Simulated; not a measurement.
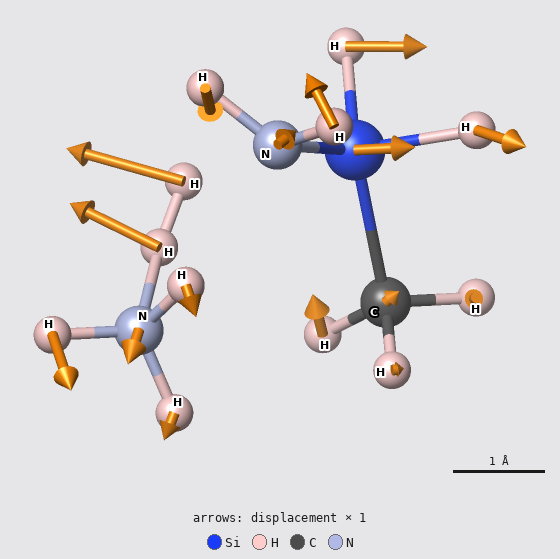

This is a relaxation of CH$_{12}$N$_{2}$Si (started from a transition state, displaced along its imaginary mode). The starting structure is drawn; orange arrows show the displacements, at their true length. The two geometries are superimposed by the best rigid fit.

Style: ball-and-stick. Shown at a tilt.

All numbers below come from an electronic-structure code, RKS PBE0-D4/def2-TZVP. Set-up: force threshold 0.005 eV/Å; at most 200 steps.

Describe the change and its energy.

After 26 accepted moves (27 points after the start) the energy has fallen by 1.533 eV. Largest force component: 3.8 eV/Å at the start, 0.0017 eV/Å at the end. The line search rejected the trial step at point 26 of the run, counted from 0. The atom that moves furthest after the best rigid fit is an H atom (1.44 Å). By element the largest moves are H 1.44 Å, Si 0.71 Å, N 0.46 Å, C 0.21 Å. Near-neighbour distances that change, for instance: H–Si 2.026 → 4.092 Å, H–N 1.407 → 2.569 Å, H–H 0.885 → 0.752 Å, H–N 0.933 → 1.016 Å. Among the angles between lasting bonds that change: H–Si–C 97.8° → 111.5°, H–Si–N 95.2° → 105.9°, C–Si–N 119.0° → 109.7°. The run took 47 s on 8 threads of Arm Neoverse V1 (shared host).
